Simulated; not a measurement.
# C2H7GaOSi (SMILES C=[CH][Ga]([OH])[SiH3]): what the fields show

```yaml
atoms:
  - { symbol: C, position_ang: [-2.1245, -0.5403, -0.5244] }
  - { symbol: C, position_ang: [-1.5559, -0.1916, 0.6292] }
  - { symbol: Ga, position_ang: [0.3526, 0.2161, 0.7157] }
  - { symbol: O, position_ang: [1.0658, 0.6802, 2.2970] }
  - { symbol: Si, position_ang: [1.9261, 0.1727, -1.1000] }
  - { symbol: H, position_ang: [-3.1839, -0.7739, -0.6085] }
  - { symbol: H, position_ang: [-1.5554, -0.6102, -1.4489] }
  - { symbol: H, position_ang: [-2.1893, -0.1429, 1.5142] }
  - { symbol: H, position_ang: [0.4399, 0.6984, 3.0239] }
  - { symbol: H, position_ang: [3.0164, -0.8020, -0.8248] }
  - { symbol: H, position_ang: [1.2714, -0.2220, -2.3783] }
  - { symbol: H, position_ang: [2.5370, 1.5156, -1.2952] }
```

Geometry: PBE0-D4/def2-TZVP.

All numbers below come from RKS PBE0-D4/def2-TZVPP.

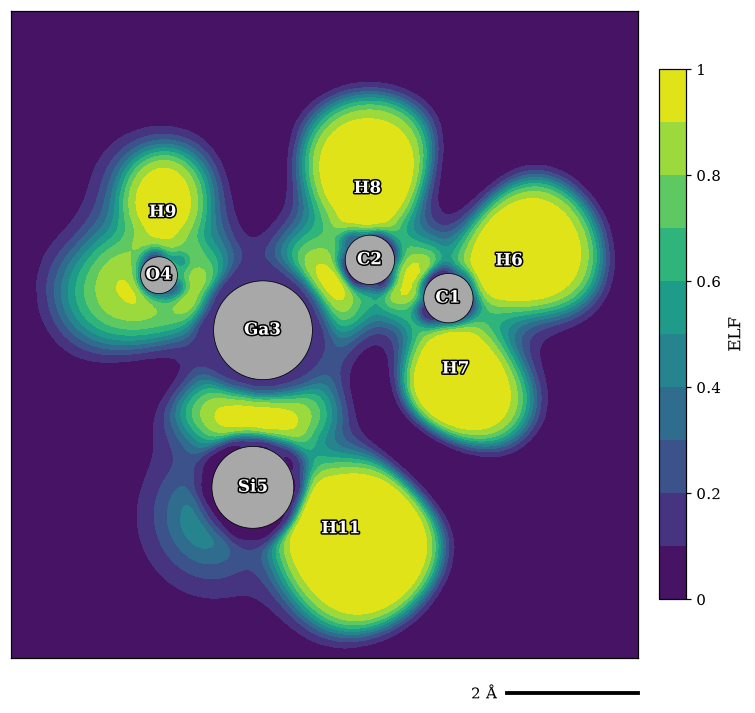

Figure 1. ELF on the plane of atoms Ga3, O4 and H9. Grey discs cover the atomic cores.

> What does the map show?

The section cuts through C, Ga, O, Si and H sites.
C–C (1.33 Å): the ELF peaks at about 0.90 between the atoms: a multiple bond.
Ga–O (1.80 Å): the ELF peaks at about 0.85 in the valence shell of O, 0.6 Å from its nucleus, and is about 0.25 at the midpoint.
C–Ga (1.95 Å): the ELF peaks at about 0.95 in the valence shell of C, 0.6 Å from its nucleus, and is about 0.50 at the midpoint.
Ga–Si (2.40 Å): the ELF peaks at about 0.95 between the atoms; a covalent bond.
O–H (0.96 Å): the ELF climbs to about 1 towards the hydrogen, as it does in any bond to H: a covalent bond by its length.
The ELF also peaks beside O4, away from the bonds: lone-pair regions.

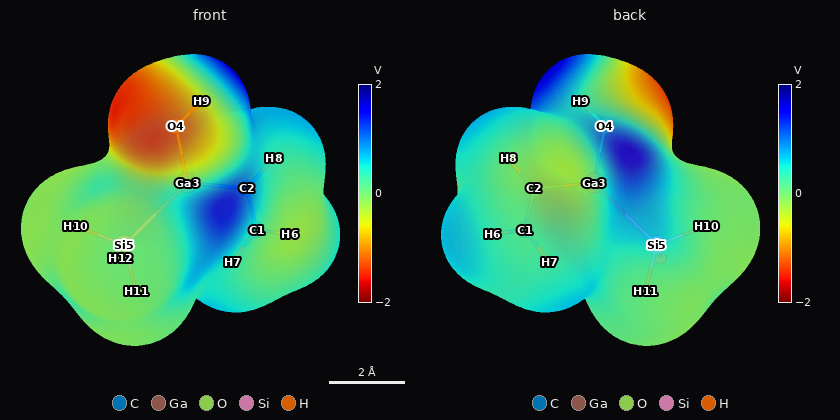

Figure 2. The molecular electrostatic potential painted on the density surface at 0.001 e/bohr³, seen from the front and from behind; red is negative and blue positive.

> Describe the electrostatic potential map.

The most negative region (about −1.5 V, or −35 kcal/mol for a unit charge) lies over O4, the most positive (about +1.6 V, or +37 kcal/mol for a unit charge) over Ga3 and H9. O4 is a likely acceptor of a hydrogen bond.

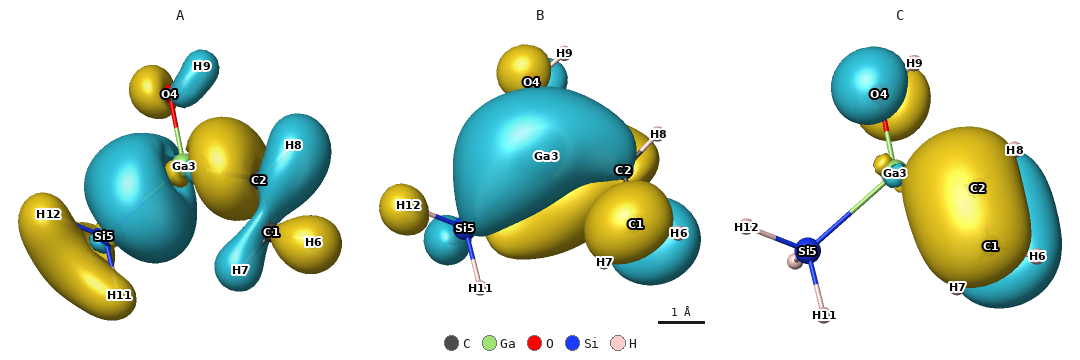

Figure 3. Three frontier orbitals at ±0.08 Å⁻³ᐟ² (yellow and cyan are the two phases), in no order.

> Order the three orbitals by energy and name them.

C is the HOMO−1 (−8.21 eV). Its weight (Hirshfeld) is mainly on C1 (about 35 %), C2 (about 35 %) and O4 (about 10 %); π-bonding across C1–C2. A is the HOMO (−7.57 eV). By Hirshfeld shares it lies mainly on Si5 (about 30 %), Ga3 (about 25 %) and C2 (about 20 %). B is the LUMO (−1.55 eV). By Hirshfeld shares it lies mainly on Ga3 (about 45 %), C1 (about 15 %), Si5 (about 10 %) and C2 (about 10 %).

> What is the HOMO–LUMO gap?

6.02 eV between the orbital energies.

Time and hardware: the PBE0-D4/def2-TZVPP single point behind this (12 atoms in its input) took 2.5 s of wall time on 4 threads of Intel Xeon Platinum 8581C. Command: `dft run in.yaml --threads 4 --pin off --events-out ev --progress --plain --max-ram 10444MiB`. The host was shared with other jobs. The program was a development build.
